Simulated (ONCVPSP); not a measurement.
# Potentials for V that differ in a few settings

Aim: generate and test one potential in full, then change a few of its settings and see what happens to hardness, ghosts and transferability.

Program: ONCVPSP 4.0.1. Reference atom: PBE, fully relativistic, spherical and spin-unpolarised. All values are calculated.

1 further run of the same task is left out (set aside as unsound or not needed).

## Step 1: Settings

The settings as typed:

```json
{
  "element": "vanadium (V, Z = 23)",
  "type": "optimised norm-conserving Vanderbilt (ONCV)",
  "frozen core": "[Ne]",
  "valence charge": "13",
  "reference configuration": "3s2 3p6 3d4 4s1",
  "partial waves": "3s+4s: rc 1.45 bohr, ncon 4, nbas 9, qcut 9.4 1/bohr, 2 projectors; 3p: rc 1.20 bohr, ncon 5, nbas 9, qcut 11.3 1/bohr, 2 projectors, debl 0.4 Ha; 3d: rc 1.75 bohr, ncon 4, nbas 9, qcut 7.1 1/bohr, 2 projectors, debl 2.5 Ha",
  "local potential": "polynomial inside 0.95 bohr (lpopt 3, dvloc0 0 Ha)",
  "core correction": "Teter function, fcfact 5.5, rcfact 1.55"
}
```

An earlier all-electron run gives the scale for the radii.

All-electron outer shells of the reference configuration (PBE, scalar-relativistic, ld1.x):

```
shell  level (eV)  outermost node (bohr)  outermost maximum (bohr)
   2p     -499.08                      –                      0.21
   3s      -66.58                   0.38                      0.82
   3p      -40.53                   0.35                      0.85
   4s       -3.87                   1.18                      2.90
   3d       -2.43                      –                      0.92
   4p       -1.05                   1.32                      4.06
```

## Step 2: The first potential

V.dat

```
# ATOM AND REFERENCE CONFIGURATION
# atsym  z   nc   nv     iexc    psfile
  V 23.00    3    4        4      upf
#
#   n    l    f
    1    0    2.00
    2    0    2.00
    2    1    6.00
    3    0    2.00
    3    1    6.00
    3    2    4.00
    4    0    1.00
#
# PSEUDOPOTENTIAL AND OPTIMIZATION
# lmax
    2
#
#   l,   rc,      ep,       ncon, nbas, qcut
    0    1.45    0.00    4    9    9.40
    1    1.20    0.00    5    9   11.30
    2    1.75    0.00    4    9    7.10
#
# LOCAL POTENTIAL
# lloc, lpopt,  rc(5),   dvloc0
    4    3    0.95    0.00
#
# VANDERBILT-KLEINMAN-BYLANDER PROJECTORs
# l, nproj, debl
    0    2    1.80
    1    2    0.40
    2    2    2.50
#
# MODEL CORE CHARGE
# icmod, fcfact, rcfact
    3    5.50    1.55
#
# LOG DERIVATIVE ANALYSIS
# epsh1, epsh2, depsh
   -4.00    5.00    0.02
#
# OUTPUT GRID
# rlmax, drl
    6.00    0.01
#
# TEST CONFIGURATIONS
# ncnf
    4
# nvcnf
#   n    l    f
    4
    3    0    2.00
    3    1    6.00
    3    2    3.00
    4    0    2.00
#
    4
    3    0    2.00
    3    1    6.00
    3    2    3.00
    4    0    1.00
#
    4
    3    0    2.00
    3    1    6.00
    3    2    3.00
    4    0    0.00
#
    4
    3    0    2.00
    3    1    6.00
    3    2    3.00
    4    0    1.50
#
```

Launch:

```sh
oncvpspr.x < V.dat > V.out
```

The output, V.out (without the consistency checks and plot data):

```text
ONCVPSP  (Optimized Norm-Conservinng Vanderbilt PSeudopotential)
relativistic version 4.0.1

#   n    l    f        energy (Ha)
    1    0    2.00    -1.9698240D+02
    2    0    2.00    -2.1989441D+01
    2    1    6.00    -1.8249001D+01    -1.8510044D+01
    3    0    2.00    -2.4461454D+00
    3    1    6.00    -1.4793069D+00    -1.5092800D+00
    3    2    4.00    -8.8464639D-02    -9.0497507D-02
    4    0    1.00    -1.4236615D-01

Reference configufation results
  iterations    39
  all-electron total energy (Ha)   -9.48995204D+02

Begin loop to  construct optimized pseudo wave functions
and semi-local pseudopoentials for all angular momenta

Calculating optimized projector #   1

 for l=   0

    Fraction of norm inside rc  0.906883
    Optimizing pswf for qcut=   9.41 a_B^-1,  ecut=  44.28 Ha
    Residual kinetic energy error=  1.90D-07 Ha

    Energy error per electron        Cutoff
         Ha          eV             Ha
         0.01000     0.27211       20.77
         0.00100     0.02721       28.03
         0.00010     0.00272       33.48
         0.00001     0.00027       37.95

Calculating optimized projector #   2

 for l=   0

    Fraction of norm inside rc  0.030567
    Optimizing pswf for qcut=   9.41 a_B^-1,  ecut=  44.28 Ha
    Residual kinetic energy error=  8.20D-08 Ha

    Energy error per electron        Cutoff
         Ha          eV             Ha
         0.01000     0.27211        7.64
         0.00100     0.02721       22.25
         0.00010     0.00272       29.73
         0.00001     0.00027       35.59

WARNING wellstate: negative energy specified for n= 4 l=  1
WARNING scattering state with energy  0.25000000
WARNING will be used for the first projector

   Wellstate for l =  1  n =  4 kap= -2
     eigenvalue =   0.2500
     asymptotic potential =   0.7500
     half-point radius =  3.8420

Calculating optimized projector #   1

 for l=   1

    Fraction of norm inside rc  0.709037
    Optimizing pswf for qcut=  11.29 a_B^-1,  ecut=  63.77 Ha
    Residual kinetic energy error=  5.01D-06 Ha

    Energy error per electron        Cutoff
         Ha          eV             Ha
         0.01000     0.27211       16.87
         0.00100     0.02721       39.82
         0.00010     0.00272       51.57
         0.00001     0.00027       60.43

Calculating optimized projector #   2

 for l=   1

    Fraction of norm inside rc  0.059149
    Optimizing pswf for qcut=  11.29 a_B^-1,  ecut=  63.77 Ha
    Residual kinetic energy error=  9.04D-07 Ha

    Energy error per electron        Cutoff
         Ha          eV             Ha
         0.01000     0.27211       13.16
         0.00100     0.02721       19.42
         0.00010     0.00272       44.26
         0.00001     0.00027       55.39

   Wellstate for l =  1  n =  4 kap=  1
     eigenvalue =  -1.1093

Calculating optimized projector #   1

 for l=   1

    Fraction of norm inside rc  0.716522
    Optimizing pswf for qcut=  11.29 a_B^-1,  ecut=  63.77 Ha
    Residual kinetic energy error=  5.02D-06 Ha

    Energy error per electron        Cutoff
         Ha          eV             Ha
         0.01000     0.27211       17.07
         0.00100     0.02721       39.43
         0.00010     0.00272       51.47
         0.00001     0.00027       60.41

Calculating optimized projector #   2

 for l=   1

    Fraction of norm inside rc  0.058444
    Optimizing pswf for qcut=  11.29 a_B^-1,  ecut=  63.77 Ha
    Residual kinetic energy error=  9.24D-07 Ha

    Energy error per electron        Cutoff
         Ha          eV             Ha
         0.01000     0.27211       13.38
         0.00100     0.02721       19.51
         0.00010     0.00272       44.01
         0.00001     0.00027       55.37

   Wellstate for l =  2  n =  5 kap= -3
     eigenvalue =   2.4115
     asymptotic potential =   2.9115
     half-point radius =  3.3540

Calculating optimized projector #   1

 for l=   2

    Fraction of norm inside rc  0.643391
    Optimizing pswf for qcut=   7.10 a_B^-1,  ecut=  25.23 Ha
    Residual kinetic energy error=  4.19D-04 Ha

    Energy error per electron        Cutoff
         Ha          eV             Ha
         0.01000     0.27211       19.66
         0.00100     0.02721       23.63
         0.00010     0.00272       66.32
         0.00001     0.00027      109.20

Calculating optimized projector #   2

 for l=   2

    Fraction of norm inside rc  0.168846
    Optimizing pswf for qcut=   7.10 a_B^-1,  ecut=  25.23 Ha
    Residual kinetic energy error=  4.63D-03 Ha

    Energy error per electron        Cutoff
         Ha          eV             Ha
         0.01000     0.27211       23.39
         0.00100     0.02721       46.25
         0.00010     0.00272      120.31
         0.00001     0.00027      134.94

   Wellstate for l =  2  n =  5 kap=  2
     eigenvalue =   2.4095

Calculating optimized projector #   1

 for l=   2

    Fraction of norm inside rc  0.647238
    Optimizing pswf for qcut=   7.10 a_B^-1,  ecut=  25.23 Ha
    Residual kinetic energy error=  4.25D-04 Ha

    Energy error per electron        Cutoff
         Ha          eV             Ha
         0.01000     0.27211       19.68
         0.00100     0.02721       23.65
         0.00010     0.00272       66.52
         0.00001     0.00027      108.18

Calculating optimized projector #   2

 for l=   2

    Fraction of norm inside rc  0.169238
    Optimizing pswf for qcut=   7.10 a_B^-1,  ecut=  25.23 Ha
    Residual kinetic energy error=  4.68D-03 Ha

    Energy error per electron        Cutoff
         Ha          eV             Ha
         0.01000     0.27211       23.41
         0.00100     0.02721       48.58
         0.00010     0.00272      120.38
         0.00001     0.00027      135.01

Construct Vanderbilt / Kleinmman-Bylander projectors

B matrix Hermiticity error, ll=  0  kap= -1
   1   2    1.5011D-04

  Orthonormal projector coefficients  1.1273E+01  1.8834E+00

B matrix Hermiticity error, ll=  1  kap= -2
   1   2    1.5126D-04

  Orthonormal projector coefficients  4.7343E+00  7.0376E-01

B matrix Hermiticity error, ll=  1  kap=  1
   1   2    1.5437D-04

  Orthonormal projector coefficients  4.6283E+00  7.0460E-01

B matrix Hermiticity error, ll=  2  kap= -3
   1   2   -1.3841D-04

  Orthonormal projector coefficients -4.1145E+00 -2.0666E+00

B matrix Hermiticity error, ll=  2  kap=  2
   1   2   -1.3915D-04

  Orthonormal projector coefficients -4.1258E+00 -2.0706E+00

 Orthonormal scalar projector coefficients, l =  1
  4.6986E+00  7.0426E-01  1.0937E-04  5.4557E-06

 Orthonormal spin-orbit projector coefficients, l =  1
  9.6848E-02 -3.3957E-02  7.5188E-03 -3.1942E-04

 Orthonormal scalar projector coefficients, l =  2
 -4.1190E+00 -2.0682E+00 -2.5321E-06 -3.0721E-08

 Orthonormal spin-orbit projector coefficients, l =  2
  4.8565E-03  2.6386E-03 -1.3817E-03 -1.6634E-05

Model core correction analysis
  based on d2Exc/dn_idn_j

d2excae - all-electron derivatives

   -3.131781D-02   -2.856990D-02   -1.689837D-02   -1.432619D-03
   -2.857004D-02   -2.707665D-02   -1.694813D-02   -1.805699D-03
   -1.689856D-02   -1.694824D-02   -1.576875D-02   -9.044870D-03
   -1.432490D-03   -1.805383D-03   -9.042287D-03   -2.724873D-02

d2excps - pseudofunction derivatives with no core correction

   -4.514647D-02   -3.957041D-02   -2.216937D-02   -2.226318D-03
   -3.957146D-02   -3.739831D-02   -2.311290D-02   -2.493953D-03
   -2.216970D-02   -2.311311D-02   -2.184792D-02   -1.094949D-02
   -2.225928D-03   -2.493089D-03   -1.094449D-02   -3.276212D-02

rms 2nd derivative error    6.838291E-03

rmatch, rhocmatch    0.5094   18.6439

Teter function model core charge with specified parameters

d2excps - pseudofunction derivatives with core correction

   -3.595535D-02   -3.425777D-02   -2.125542D-02   -1.631219D-03
   -3.425782D-02   -3.347448D-02   -2.238770D-02   -2.149611D-03
   -2.125560D-02   -2.238785D-02   -2.188030D-02   -1.087321D-02
   -1.630781D-03   -2.148719D-03   -1.086821D-02   -3.272504D-02

rms 2nd derivative error    4.320159E-03

Pseudoatom total energy  -70.838593

Diagnostic tests using Vanderbilt-Kleinman-Bylander pseudopotentials
  relativistic with J = L +/- 1/2 projectors

   l  kap   rcore       rmatch      e in        delta e    norm test   slope test

   0  -1   1.4510834   1.4951414  -2.4461454   0.0000003   1.0001270   1.0001250
   0  -1   1.4510834   1.4951414  -0.1423661   0.0000029   1.0000406   1.0000343

   1  -2   1.2054660   1.2420666  -1.4793069  -0.0000200   1.0001111   1.0001514
   1   1   1.2054660   1.2420666  -1.5092800   0.0000002   1.0001179   1.0001250
   1  -2   1.2054660   1.2420666   0.2500000   0.0000095   1.0002625   1.0002625
   1   1   1.2054660   1.2420666   0.2460340   0.0000105   1.0002655   1.0002655

   2  -3   1.7572265   1.8105797  -0.0884646  -0.0000033   1.0000412   1.0000516
   2   2   1.7572265   1.8105797  -0.0904975   0.0000017   1.0000478   1.0000211
   2  -3   1.7572265   1.8105797   2.4115354   0.0000418   1.0001128   1.0001128
   2   2   1.7572265   1.8105797   2.4103929   0.0000446   1.0001130   1.0001130

Diagnostic tests using Vanderbilt-Kleinman-Bylander pseudopotentials
  relativistic with scalar and spin-orbit non-local projectors

   l  kap   rcore       rmatch      e in        delta e    norm test   slope test

   0  -1   1.4510834   1.4951414  -2.4461454   0.0000003   1.0001270   1.0001250
   0  -1   1.4510834   1.4951414  -0.1423661   0.0000029   1.0000406   1.0000343

   1  -2   1.2054660   1.2420666  -1.4793069  -0.0000385   1.0001112   1.0001378
   1   1   1.2054660   1.2420666  -1.5092800  -0.0000183   1.0001180   1.0001119
   1  -2   1.2054660   1.2420666   0.2500000  -0.0000083   1.0002595   1.0002595
   1   1   1.2054660   1.2420666   0.2460340  -0.0000068   1.0002624   1.0002624

   2  -3   1.7572265   1.8105797  -0.0884646  -0.0000030   1.0000411   1.0000528
   2   2   1.7572265   1.8105797  -0.0904975   0.0000019   1.0000477   1.0000222
   2  -3   1.7572265   1.8105797   2.4115354   0.0000422   1.0001128   1.0001128
   2   2   1.7572265   1.8105797   2.4103929   0.0000451   1.0001131   1.0001131

Ghost test for J = L + 1/2

 Testing for bound ghosts
   n   l    E NL Schr. Eq   E Basis Diag.   E Cutoff

   1   0       -2.446145       -2.446139    166.19
   2   0       -0.142363        0.014982    166.19

   2   1       -1.479327       -1.478429    271.86

   3   2       -0.088468       -0.081429    143.45

 Testing for highly-localized positive-energy ghosts
       l    <radius>/rc     E Basis Diag.   E Cutoff

Ghost test for J = L - 1/2

 Testing for bound ghosts
   n   l    E NL Schr. Eq   E Basis Diag.   E Cutoff

   1   0       -2.446145       -2.446139    166.19
   2   0       -0.142363        0.014982    166.19

   2   1       -1.509280       -1.508460    271.86

   3   2       -0.090496       -0.083638    143.45

 Testing for highly-localized positive-energy ghosts
       l    <radius>/rc     E Basis Diag.   E Cutoff

Test configuration 0

   n   l kap    f        eae           eps        diff
   1   0  -1  2.0000 -196.98239656
   2   0  -1  2.0000  -21.98944133
   2   1  -2  4.0000  -18.24900061
   2   1   1  2.0000  -18.51004412
   3   0  -1  2.0000   -2.44614541   -2.44614512    2.86E-07
   3   1  -2  4.0000   -1.47930690   -1.47932689   -2.00E-05
   3   1   1  2.0000   -1.50928004   -1.50927980    2.45E-07
   3   2  -3  2.4000   -0.08846464   -0.08846790   -3.26E-06
   3   2   2  1.6000   -0.09049751   -0.09049584    1.66E-06
   4   0  -1  1.0000   -0.14236615   -0.14236320    2.95E-06

    Total energies and differences
      AE_ref= -9.48995204E+02  AE_tst= -9.48995204E+02  dif=  0.00E+00
      PS_ref= -7.08385926E+01  PS_tst= -7.08385926E+01  dif=  2.42E-13
      PSP excitation error= -2.42E-13

Test configuration 1

   n   l kap    f        eae           eps        diff
   1   0  -1  2.0000 -197.11273024
   2   0  -1  2.0000  -22.14138024
   2   1  -2  4.0000  -18.39897747
   2   1   1  2.0000  -18.65987380
   3   0  -1  2.0000   -2.58063686   -2.57781804    2.82E-03
   3   1  -2  4.0000   -1.60804229   -1.60632580    1.72E-03
   3   1   1  2.0000   -1.63860651   -1.63676229    1.84E-03
   3   2  -3  1.8000   -0.18886007   -0.18646611    2.39E-03
   3   2   2  1.2000   -0.19127198   -0.18883819    2.43E-03
   4   0  -1  2.0000   -0.17278798   -0.17316196   -3.74E-04

    Total energies and differences
      AE_ref= -9.48995204E+02  AE_tst= -9.49016725E+02  dif= -2.15E-02
      PS_ref= -7.08385926E+01  PS_tst= -7.08611449E+01  dif= -2.26E-02
      PSP excitation error=  1.03E-03

Test configuration 2

   n   l kap    f        eae           eps        diff
   1   0  -1  2.0000 -197.39548257
   2   0  -1  2.0000  -22.41796331
   2   1  -2  4.0000  -18.67607336
   2   1   1  2.0000  -18.93701012
   3   0  -1  2.0000   -2.85990471   -2.85768041    2.22E-03
   3   1  -2  4.0000   -1.88769359   -1.88624719    1.45E-03
   3   1   1  2.0000   -1.91820875   -1.91666392    1.54E-03
   3   2  -3  1.8000   -0.46326841   -0.46113335    2.14E-03
   3   2   2  1.2000   -0.46576499   -0.46359815    2.17E-03
   4   0  -1  1.0000   -0.40055937   -0.40092622   -3.67E-04

    Total energies and differences
      AE_ref= -9.48995204E+02  AE_tst= -9.48732467E+02  dif=  2.63E-01
      PS_ref= -7.08385926E+01  PS_tst= -7.05765109E+01  dif=  2.62E-01
      PSP excitation error=  6.56E-04

Test configuration 3

   n   l kap    f        eae           eps        diff
   1   0  -1  2.0000 -197.73155572
   2   0  -1  2.0000  -22.74538141
   2   1  -2  4.0000  -19.00419992
   2   1   1  2.0000  -19.26519460
   3   0  -1  2.0000   -3.18850359   -3.18740620    1.10E-03
   3   1  -2  4.0000   -2.21594836   -2.21513227    8.16E-04
   3   1   1  2.0000   -2.24647934   -2.24560624    8.73E-04
   3   2  -3  1.8000   -0.78233875   -0.78067987    1.66E-03
   3   2   2  1.2000   -0.78494671   -0.78326464    1.68E-03
   4   0  -1  0.0000   -0.65404334   -0.65404334    0.00E+00

    Total energies and differences
      AE_ref= -9.48995204E+02  AE_tst= -9.48207109E+02  dif=  7.88E-01
      PS_ref= -7.08385926E+01  PS_tst= -7.00508037E+01  dif=  7.88E-01
      PSP excitation error=  3.06E-04

Test configuration 4

   n   l kap    f        eae           eps        diff
   1   0  -1  2.0000 -197.24695351
   2   0  -1  2.0000  -22.27286150
   2   1  -2  4.0000  -18.53068713
   2   1   1  2.0000  -18.79160127
   3   0  -1  2.0000   -2.71356535   -2.71098460    2.58E-03
   3   1  -2  4.0000   -1.74121408   -1.73959622    1.62E-03
   3   1   1  2.0000   -1.77174923   -1.77001663    1.73E-03
   3   2  -3  1.8000   -0.31991286   -0.31763083    2.28E-03
   3   2   2  1.2000   -0.32236323   -0.32004527    2.32E-03
   4   0  -1  1.5000   -0.28305940   -0.28343820   -3.79E-04

    Total energies and differences
      AE_ref= -9.48995204E+02  AE_tst= -9.48903106E+02  dif=  9.21E-02
      PS_ref= -7.08385926E+01  PS_tst= -7.07473365E+01  dif=  9.13E-02
      PSP excitation error=  8.42E-04
```

Wall time 5.9 s (1 thread, shared host).

The projector energies used in the p channel were -1.479, 0.250 Ha (j = l + 1/2); the program set a typed value aside.

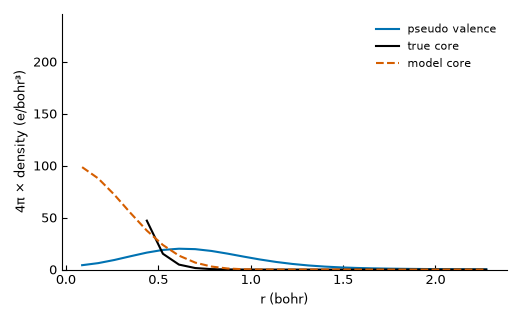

Valence density, true core and model core. The true core is left out near the nucleus, where the program caps it.

## Step 3: The configuration tests of the same run

The tests as a table, with energies relative to 3s2 3p6 3d4 4s1.

| valence configuration | charge | ΔE all-electron (eV) | error AE − PS (meV) |
| --- | --- | --- | --- |
| 3s2 3p6 3d3 4s2 | 0 | -0.586 | +28 |
| 3s2 3p6 3d3 4s1 | +1 | 7.149 | +18 |
| 3s2 3p6 3d3 4s0 | +2 | 21.445 | +8.3 |
| 3s2 3p6 3d3 4s1.5 | +0.5 | 2.506 | +23 |

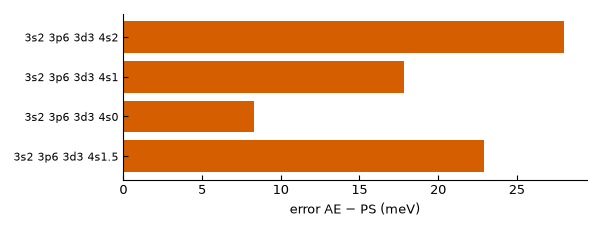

Error of the potential in each test configuration.

## Step 4: Logarithmic derivatives

Taken from the files of the generation run. The phase is arctan(r·R′/R) of the radial function R, unwrapped, with energies in Ha. A pole is an energy at which the radial function vanishes at the test radius. The pseudo phase is shifted by a multiple of π to meet the all-electron one at the reference energy. Levels narrower than the energy grid can be missing from the poles. The last column is the largest difference on the grid between −0.5 and +0.5 Ha.

| channel | radius (bohr) | reference (Ha) | poles AE | poles PS | window around the reference with phases within 0.05 rad (Ha) | largest difference near zero (rad) |
| --- | --- | --- | --- | --- | --- | --- |
| s | 1.47 | -0.14 | -1.72 | -1.72 | the whole range | 0.000 |
| p3/2 | 1.22 | -1.48 | 0.66 | 0.66 | the whole range | 0.000 |
| p1/2 | 1.22 | -1.51 | 0.58 | 0.58 | the whole range | 0.000 |
| d5/2 | 1.78 | -0.09 | 0.47 | 0.47 | the whole range | 0.000 |
| d3/2 | 1.78 | -0.09 | 0.46 | 0.46 | the whole range | 0.000 |

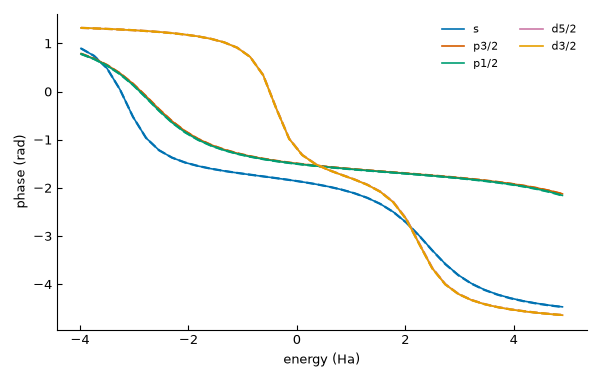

Phases by channel: all-electron solid, pseudo dashed.

## Step 5: Plane-wave cutoff and ghosts

From the same output: the cutoffs (Ha) at which the residual kinetic energy of the hardest occupied pseudo-wave falls to 1 and 0.1 mHa per electron are 40 Ha and 67 Ha.

The program's own ghost test: no bound ghost flagged; no localised positive-energy state flagged.

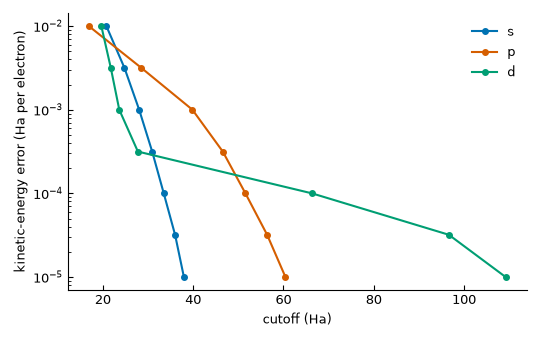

Convergence profile of the first projector's wave in each channel.

[end of part 1 of 2]
